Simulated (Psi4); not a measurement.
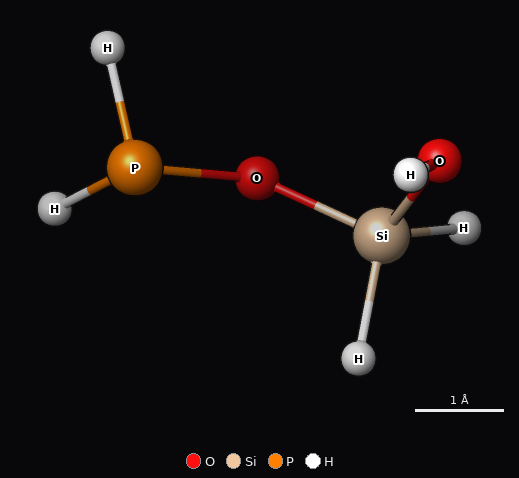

Figure 1. The structure as given in the input (ball-and-stick view, seen at a tilt). Bond lengths as drawn: H–O 0.96 Å, H–P 1.42 Å, H–Si 1.47 to 1.49 Å, O–P 1.65 Å and O–Si 1.64 to 1.65 Å.

Run report: SiPH₅O₂, energy and gradient calculation

- system: SiPH₅O₂, SMILES O[SiH2]OP
- method: PBE/def2-SVPD, RKS (Psi4 1.11)

The geometry comes from this level: PBE0-D4/def2-TZVP.

Input (calc.py)
```python
import psi4

psi4.set_memory(1600000000)
psi4.set_num_threads(1)
psi4.core.set_output_file('output.dat', False)

mol = psi4.geometry("""
0 1
O     -0.307900     1.144300    -1.642900
Si     0.817700     0.562000    -0.606400
O      0.302400    -0.778100     0.201800
P     -0.942200    -0.834900     1.277600
H     -0.998700     1.706900    -1.290600
H      1.170600     1.605300     0.391300
H      1.964500     0.123500    -1.421100
H     -0.305900    -1.590900     2.302600
H     -1.612000    -1.984300     0.770600
units angstrom
symmetry c1
""")

psi4.set_options({
    'basis': 'def2-SVPD',
    'reference': 'rks',
    'scf_type': 'df',
    'guess': 'modhuckel',
})

e_tot, wfn = psi4.gradient('PBE', molecule=mol, return_wfn=True)
print('gradient / Eh bohr^-1')
print(e_tot.np.round(6))
print(f'energy = {wfn.energy():.10f} Eh')
for k, v in sorted(psi4.core.scalar_variables().items()):
    print(f'{k:45s} {v:18.10f}')
```

Hardware: 1 thread of Intel Xeon (Granite Rapids), 16 GiB of memory available, shared host.

Launch command:
```bash
python calc.py
```

Log
```
gradient() will perform analytic gradient computation.

   => Loading Basis Set <=

    Name: DEF2-SVPD
    Role: ORBITAL
    Keyword: BASIS

         ---------------------------------------------------------
                                   SCF
                              RKS Reference
                        1 Threads,   1525 MiB Core
         ---------------------------------------------------------

  ==> Geometry <==

    Molecular point group: c1
    Full point group: C1

    Geometry (in Angstrom), charge = 0, multiplicity = 1:

       Center              X                  Y                   Z               Mass
    ------------   -----------------  -----------------  -----------------  -----------------
         O           -0.243568566795     1.190353672458    -1.646184960174    15.994914619570
         SI           0.882031433205     0.608053672458    -0.609684960174    27.976926534650
         O            0.366731433205    -0.732046327542     0.198515039826    15.994914619570
         P           -0.877868566795    -0.788846327542     1.274315039826    30.973761998420
         H           -0.934368566795     1.752953672458    -1.293884960174     1.007825032230
         H            1.234931433205     1.651353672458     0.388015039826     1.007825032230
         H            2.028831433205     0.169553672458    -1.424384960174     1.007825032230
         H           -0.241568566795    -1.544846327542     2.299315039826     1.007825032230
         H           -1.547668566795    -1.938246327542     0.767315039826     1.007825032230

  Running in c1 symmetry.

  Rotational constants: A =      0.37122  B =      0.08085  C =      0.07130 [cm^-1]
  Rotational constants: A =  11128.77013  B =   2423.90214  C =   2137.53081 [MHz]
  Nuclear repulsion =  233.152845558399036

  Charge       = 0
  Multiplicity = 1
  Electrons    = 50
  Nalpha       = 25
  Nbeta        = 25

  ==> Algorithm <==

  SCF Algorithm Type is DF.
  DIIS enabled.
  MOM disabled.
  Fractional occupation disabled.
  Guess Type is MODHUCKEL.
  Energy threshold   = 1.00e-08
  Density threshold  = 1.00e-08
  Integral threshold = 1.00e-12

  ==> Primary Basis <==

  Basis Set: DEF2-SVPD
    Blend: DEF2-SVPD
    Number of shells: 58
    Number of basis functions: 134
    Number of Cartesian functions: 142
    Spherical Harmonics?: true
    Max angular momentum: 2

  ==> DFT Potential <==

   => LibXC <=

    Version 7.1.2

   => Composite Functional: PBE <=

    PBE GGA Exchange-Correlation Functional

    Deriv               =              1
    GGA                 =           TRUE
    Meta                =          FALSE

    Exchange Hybrid     =          FALSE
    MP2 Hybrid          =          FALSE

   => Exchange Functionals <=

    1.0000     XC_GGA_X_PBE

   => Correlation Functionals <=

    1.0000     XC_GGA_C_PBE

   => LibXC Density Thresholds  <==

    XC_GGA_C_PBE:  1.00E-12
    XC_GGA_X_PBE:  1.00E-15

   => Molecular Quadrature <=

    Radial Scheme          =       TREUTLER
    Pruning Scheme         =           NONE
    Nuclear Scheme         =       TREUTLER

    Blocking Scheme        =         OCTREE
    BS radius alpha        =              1
    Pruning alpha          =              1
    Radial Points          =             75
    Spherical Points       =            302
    Total Points           =         195409
    Total Blocks           =           1509
    Max Points             =            256
    Max Functions          =            132
    Weights Tolerance      =       1.00E-15

   => Loading Basis Set <=

    Name: (DEF2-SVPD AUX)
    Role: JKFIT
    Keyword: DF_BASIS_SCF

  ==> Integral Setup <==

  DFHelper Memory: AOs need 0.071 GiB; user supplied 0.480 GiB.
  SCF_SUBTYPE=INCORE selected. In-core MEM_DF algorithm will be used.
  Using in-core AOs.

  ==> MemDFJK: Density-Fitted J/K Matrices <==

    J tasked:                   Yes
    K tasked:                    No
    wK tasked:                   No
    Memory [MiB]:               491
    Algorithm:                 Core
    Schwarz Cutoff:           1E-12
    Mask sparsity (%):       1.5148
    Fitting Condition:        1E-10

   => Auxiliary Basis Set <=

  Basis Set: (DEF2-SVPD AUX)
    Blend: DEF2-UNIVERSAL-JKFIT
    Number of shells: 156
    Number of basis functions: 500
    Number of Cartesian functions: 596
    Spherical Harmonics?: true
    Max angular momentum: 4

  Cached 100.0% of DFT collocation blocks in 0.638 [GiB].

  Minimum eigenvalue in the overlap matrix is 3.4258604224E-04.
  Reciprocal condition number of the overlap matrix is 4.1164453396E-05.
    Using symmetric orthogonalization.

  ==> Pre-Iterations <==

   -------------------------------------------------------
    Irrep   Nso     Nmo     Nalpha   Nbeta   Ndocc  Nsocc
   -------------------------------------------------------
     A        134     134      25      25      25       0
   -------------------------------------------------------
    Total     134     134      25      25      25       0
   -------------------------------------------------------

  ==> Iterations <==

                           Total Energy        Delta E     RMS |[F,P]|

   @DF-RKS iter   1:  -782.53766959653831   -7.82538e+02   1.38304e-02 DIIS/ADIIS
   @DF-RKS iter   2:  -783.09314295848390   -5.55473e-01   7.88581e-03 DIIS/ADIIS
   @DF-RKS iter   3:  -783.10791235289446   -1.47694e-02   8.34705e-03 DIIS/ADIIS
   @DF-RKS iter   4:  -783.58373046462214   -4.75818e-01   1.31373e-03 DIIS/ADIIS
   @DF-RKS iter   5:  -783.59587004765297   -1.21396e-02   6.60829e-04 DIIS/ADIIS
   @DF-RKS iter   6:  -783.59866259773628   -2.79255e-03   3.52014e-04 DIIS/ADIIS
   @DF-RKS iter   7:  -783.59949462930138   -8.32032e-04   5.39051e-05 DIIS
   @DF-RKS iter   8:  -783.59952915874646   -3.45294e-05   1.12710e-05 DIIS
   @DF-RKS iter   9:  -783.59953063398336   -1.47524e-06   1.94579e-06 DIIS
   @DF-RKS iter  10:  -783.59953066657556   -3.25922e-08   3.48204e-07 DIIS
   @DF-RKS iter  11:  -783.59953066779065   -1.21508e-09   8.07078e-08 DIIS
   @DF-RKS iter  12:  -783.59953066785454   -6.38920e-11   1.87541e-08 DIIS
   @DF-RKS iter  13:  -783.59953066785988   -5.34328e-12   3.77330e-09 DIIS
  Energy and wave function converged.

  ==> Post-Iterations <==

   Electrons on quadrature grid:
      Ntotal   =   49.9999815222 ; deviation = -1.848e-05

    Orbital Energies [Eh]
    ---------------------

    Doubly Occupied:

       1A    -76.341568     2A    -65.459207     3A    -18.781839
       4A    -18.779414     5A     -6.346984     6A     -5.101636
       7A     -4.572086     8A     -4.567615     9A     -4.563127
      10A     -3.518367    11A     -3.516549    12A     -3.514523
      13A     -0.934748    14A     -0.915342    15A     -0.596354
      16A     -0.517258    17A     -0.445904    18A     -0.406735
      19A     -0.389248    20A     -0.368134    21A     -0.335447
      22A     -0.310323    23A     -0.289316    24A     -0.274418
      25A     -0.224208

    Virtual:

      26A     -0.047386    27A     -0.021393    28A     -0.004271
      29A      0.007790    30A      0.025152    31A      0.034744
      32A      0.042537    33A      0.063306    34A      0.069017
      35A      0.088424    36A      0.098427    37A      0.119093
      38A      0.121083    39A      0.129700    40A      0.134517
      41A      0.143276    42A      0.150045    43A      0.163480
      44A      0.180314    45A      0.191903    46A      0.207888
      47A      0.215022    48A      0.225539    49A      0.230154
      50A      0.233069    51A      0.255367    52A      0.268251
      53A      0.275074    54A      0.283343    55A      0.287786
      56A      0.298370    57A      0.313841    58A      0.327236
      59A      0.335356    60A      0.358353    61A      0.366324
      62A      0.368290    63A      0.374620    64A      0.380933
      65A      0.397987    66A      0.408663    67A      0.419591
      68A      0.435343    69A      0.470610    70A      0.481553
      71A      0.500861    72A      0.508260    73A      0.524519
      74A      0.539821    75A      0.562098    76A      0.579920
      77A      0.594990    78A      0.600878    79A      0.623959
      80A      0.641966    81A      0.660295    82A      0.672885
      83A      0.698412    84A      0.740475    85A      0.764407
      86A      0.777224    87A      0.793351    88A      0.815345
      89A      0.827253    90A      0.864338    91A      0.889239
      92A      0.924024    93A      0.941827    94A      0.962671
      95A      0.978963    96A      1.022085    97A      1.037201
      98A      1.057572    99A      1.092279   100A      1.140330
     101A      1.161041   102A      1.247969   103A      1.301182
     104A      1.312916   105A      1.365061   106A      1.535440
     107A      1.560389   108A      1.576619   109A      1.607569
     110A      1.640420   111A      1.712384   112A      1.728413
     113A      1.747226   114A      1.764609   115A      1.790582
     116A      1.824333   117A      1.844271   118A      1.936692
     119A      1.973927   120A      2.052755   121A      2.136357
     122A      2.165754   123A      2.236261   124A      2.249848
     125A      2.741572   126A      2.753283   127A      2.775227
     128A      2.798413   129A      2.848282   130A      2.926843
     131A      3.005863   132A      3.047555   133A      3.133495
     134A      3.755404

    Final Occupation by Irrep:
              A
    DOCC [    25 ]
    NA   [    25 ]
    NB   [    25 ]

  @DF-RKS Final Energy:  -783.59953066785988

   => Energetics <=

    Nuclear Repulsion Energy =            233.1528455583990365
    One-Electron Energy =               -1546.8128890948530625
    Two-Electron Energy =                 592.8199908032875101
    DFT Exchange-Correlation Energy =     -62.7594779346935070
    Empirical Dispersion Energy =           0.0000000000000000
    VV10 Nonlocal Energy =                  0.0000000000000000
    Total Energy =                       -783.5995306678598809

Computation Completed

Properties will be evaluated at   0.000000,   0.000000,   0.000000 [a0]

Properties computed using the SCF density matrix

 Multipole Moments:

 ------------------------------------------------------------------------------------
     Multipole            Electronic (a.u.)      Nuclear  (a.u.)        Total (a.u.)
 ------------------------------------------------------------------------------------

 L = 1.  Multiply by 2.5417464519 to convert [e a0] to [Debye]
 Dipole X            :         -1.5654615            1.3339041           -0.2315573
 Dipole Y            :         -0.6373008            0.8263463            0.1890455
 Dipole Z            :          0.8392430           -0.5023799            0.3368631
 Magnitude           :                                                    0.4503707

 ------------------------------------------------------------------------------------

	total time  =          9 seconds =       0.15 minutes

         ------------------------------------------------------------
                                   SCF GRAD
         ------------------------------------------------------------

  ==> Geometry <==

    Molecular point group: c1
    Full point group: C1

    Geometry (in Angstrom), charge = 0, multiplicity = 1:

       Center              X                  Y                   Z               Mass
    ------------   -----------------  -----------------  -----------------  -----------------
         O           -0.243568566795     1.190353672458    -1.646184960174    15.994914619570
         SI           0.882031433205     0.608053672458    -0.609684960174    27.976926534650
         O            0.366731433205    -0.732046327542     0.198515039826    15.994914619570
         P           -0.877868566795    -0.788846327542     1.274315039826    30.973761998420
         H           -0.934368566795     1.752953672458    -1.293884960174     1.007825032230
         H            1.234931433205     1.651353672458     0.388015039826     1.007825032230
         H            2.028831433205     0.169553672458    -1.424384960174     1.007825032230
         H           -0.241568566795    -1.544846327542     2.299315039826     1.007825032230
         H           -1.547668566795    -1.938246327542     0.767315039826     1.007825032230

  Nuclear repulsion =  233.152845558399036

  ==> Basis Set <==

  Basis Set: DEF2-SVPD
    Blend: DEF2-SVPD
    Number of shells: 58
    Number of basis functions: 134
    Number of Cartesian functions: 142
    Spherical Harmonics?: true
    Max angular momentum: 2

  ==> DFJKGrad: Density-Fitted SCF Gradients <==

    Gradient:                    1
    J tasked:                  Yes
    K tasked:                   No
    wK tasked:                  No
    Integrals threads:           1
    Memory [MiB]:             1144
    Schwarz Cutoff:          1E-12
    Fitting Condition:       1E-10

   => Auxiliary Basis Set <=

  Basis Set: (DEF2-SVPD AUX)
    Blend: DEF2-UNIVERSAL-JKFIT
    Number of shells: 156
    Number of basis functions: 500
    Number of Cartesian functions: 596
    Spherical Harmonics?: true
    Max angular momentum: 4

  ==> DFT Potential <==

   => LibXC <=

    Version 7.1.2

   => Composite Functional: PBE <=

    PBE GGA Exchange-Correlation Functional

    Deriv               =              1
    GGA                 =           TRUE
    Meta                =          FALSE

    Exchange Hybrid     =          FALSE
    MP2 Hybrid          =          FALSE

   => Exchange Functionals <=

    1.0000     XC_GGA_X_PBE

   => Correlation Functionals <=

    1.0000     XC_GGA_C_PBE

   => LibXC Density Thresholds  <==

    XC_GGA_C_PBE:  1.00E-12
    XC_GGA_X_PBE:  1.00E-15

   => Molecular Quadrature <=

    Radial Scheme          =       TREUTLER
    Pruning Scheme         =           NONE
    Nuclear Scheme         =       TREUTLER

    Blocking Scheme        =         OCTREE
    BS radius alpha        =              1
    Pruning alpha          =              1
    Radial Points          =             75
    Spherical Points       =            302
    Total Points           =         195409
    Total Blocks           =           1509
    Max Points             =            256
    Max Functions          =            132
    Weights Tolerance      =       1.00E-15

  -Total Gradient:
     Atom            X                  Y                   Z
    ------   -----------------  -----------------  -----------------
       1        0.009946470763    -0.003558294221     0.021193694219
       2       -0.022222275027    -0.009541325632    -0.003385357522
       3       -0.013251557635     0.020814875832     0.005149932207
       4        0.021713975531    -0.010074230826    -0.016046175669
       5        0.009448557282    -0.007445518186    -0.003340186634
       6       -0.001377184542    -0.004446850407    -0.004114334090
       7       -0.004522983057     0.002118871696     0.003662576644
       8       -0.003571120225     0.004883117800    -0.005920457423
       9        0.003740110675     0.007012082412     0.002663905498

	total time  =          1 seconds =       0.02 minutes
```

Standard output
```
gradient / Eh bohr^-1
[[ 0.009946 -0.003558  0.021194]
 [-0.022222 -0.009541 -0.003385]
 [-0.013252  0.020815  0.00515 ]
 [ 0.021714 -0.010074 -0.016046]
 [ 0.009449 -0.007446 -0.00334 ]
 [-0.001377 -0.004447 -0.004114]
 [-0.004523  0.002119  0.003663]
 [-0.003571  0.004883 -0.00592 ]
 [ 0.00374   0.007012  0.002664]]
energy = -783.5995306679 Eh
CURRENT ENERGY                                   -783.5995306679
CURRENT REFERENCE ENERGY                         -783.5995306679
DD SOLVATION ENERGY                                 0.0000000000
DFT FUNCTIONAL TOTAL ENERGY                      -783.5995306679
DFT TOTAL ENERGY                                 -783.5995306679
DFT VV10 ENERGY                                     0.0000000000
DFT XC ENERGY                                     -62.7594779347
GRID ELECTRONS ALPHA                               24.9999907611
GRID ELECTRONS BETA                                24.9999907611
GRID ELECTRONS TOTAL                               49.9999815222
NUCLEAR REPULSION ENERGY                          233.1528455584
ONE-ELECTRON ENERGY                             -1546.8128890949
PCM POLARIZATION ENERGY                             0.0000000000
PE ENERGY                                           0.0000000000
SCF ITERATION ENERGY                             -783.5995306679
SCF ITERATIONS                                     13.0000000000
SCF TOTAL ENERGY                                 -783.5995306679
TWO-ELECTRON ENERGY                               592.8199908033
XC GRID RADIAL POINTS                              75.0000000000
XC GRID SPHERICAL POINTS                          302.0000000000
XC GRID TOTAL POINTS                           195409.0000000000
```

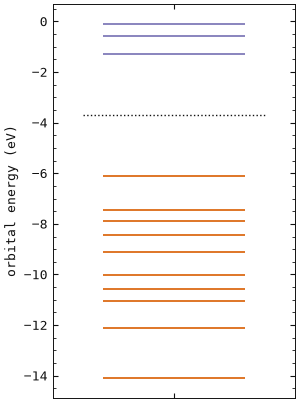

Figure 2. Orbital energies near the frontier; the dotted line parts filled from empty levels, and levels within 0.02 eV of each other stand side by side. Highest filled −6.10 eV, lowest empty −1.29 eV, 4.81 eV apart.

Results in brief

```json
{"quantity": "outcome", "value": "converged"}
{"quantity": "total energy", "value": "−783.599531 hartree"}
{"quantity": "basis functions", "value": "134"}
{"quantity": "largest force", "value": "1.482 eV/Å"}
{"quantity": "HOMO", "value": "−6.10 eV"}
{"quantity": "LUMO", "value": "−1.29 eV"}
{"quantity": "dipole moment", "value": "1.14 D"}
{"quantity": "wall time", "value": "11 s"}
{"quantity": "peak memory", "value": "0.93 GiB"}
```
